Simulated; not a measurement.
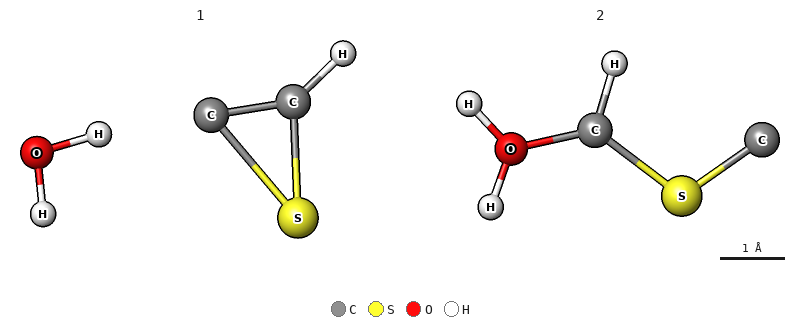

Two geometries of C2H3OS (charge −1), drawn at one scale. One is the start of a relaxation, the other its converged end. The picture is a ball-and-stick view, seen face on.

These are results of RKS PBE-D4/def2-SVPD, not measurements. Set-up: force threshold 0.03 eV/Å; at most 250 steps.

> Which of the two is the end point?

Structure 1 is the relaxed one. After 51 accepted moves (58 points after the start) the energy has fallen by 171.4 kcal/mol. Largest force component: 4.6 eV/Å at the start, 0.028 eV/Å at the end. The line search rejected the trial steps at points 8, 23, 32, 38, 43, 53, 55 of the run, counted from 0. The forces were under the threshold at step 52 (counted from 0), but the run went on from there. A C atom moves most after the best rigid fit: 2.41 Å. Largest moves by element: C 2.41 Å, H 2.04 Å, O 1.17 Å, S 0.43 Å. Some distances before and after: C–O 1.355 → 4.130 Å, C–C 2.647 → 1.311 Å, C–S 1.548 → 2.111 Å, C–S 1.717 → 1.825 Å. New bonds form, among them: C–C (2.65 → 1.31 Å). Bonds break, among them: C–O (1.36 → 4.13 Å). Bond angles that change, for instance: C–S–C 108.2° → 38.0°, S–C–H 110.3° → 131.9°, H–O–H 117.2° → 101.2°. Among other motions, torsion angles change about C–S by about 180°. Cost: 89 s on 2 threads of Arm Neoverse V2 (shared host).
